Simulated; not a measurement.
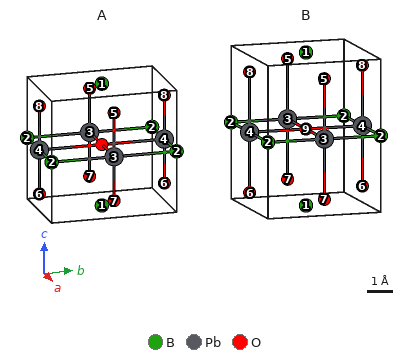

Two geometries of solid B2Pb2O5 (a generated structure, set up in Cmmm) (coarse preliminary run), drawn at one scale. One is the start of a relaxation, the other its converged end. Style: ball-and-stick. Shown: the cell of the calculation, slightly off an axis.

The calculation used DFT PBE, scalar-relativistic, plane waves, PAW. Settings: plane-wave cutoff 420 eV; k-point mesh 4 × 4 × 4; occupations gaussian; smearing width 0.1 eV; no spin polarisation; cell and atoms relaxed; force threshold 0.04 eV/Å; at most 70 steps.

Which of the two is the end point?

Answer. Structure B is the relaxed one. After 12 accepted moves (14 points after the start) the energy has fallen by 911 meV per atom. The largest force component goes from 4.5 to 0.0033 eV/Å. Pressure: 21.57 GPa at the start and 0.14 GPa at the end. The SCF was repeated twice at an unchanged geometry on a basis and grid sized afresh for the cell, which shifted the energy by 22.9 meV per atom at most. The largest moves relative to the cell, 0.21 Å, are those of O5, O6, O7 and O8. O6 goes along −c. B and Pb stay in place. The drawn cell changes as follows: a = b 5.673 → 4.841 Å (−14.7 %), c 5.049 → 6.340 Å (+25.6 %), γ 106.0° → 90.0°; the volume changes by −4.9 %. Among the contacts that change: Pb3–O5 1.821 → 2.502 Å, Pb3–O9 2.837 → 2.420 Å, B2–Pb3 2.837 → 2.420 Å, O5–O7 1.406 → 1.336 Å. Bond angles that change, for instance: Pb3–B2–Pb4 106.0° → 90.0°, Pb3–B2–Pb4 74.0° → 90.0°. The space group (tolerance 0.01 Å) goes from Cmmm (No. 65) to P4/mmm (No. 123). Cost: 66 s on 1 thread of Intel(R) Xeon(R) 6975P-C (Granite Rapids), on a shared host, peak memory 0.52 GiB.
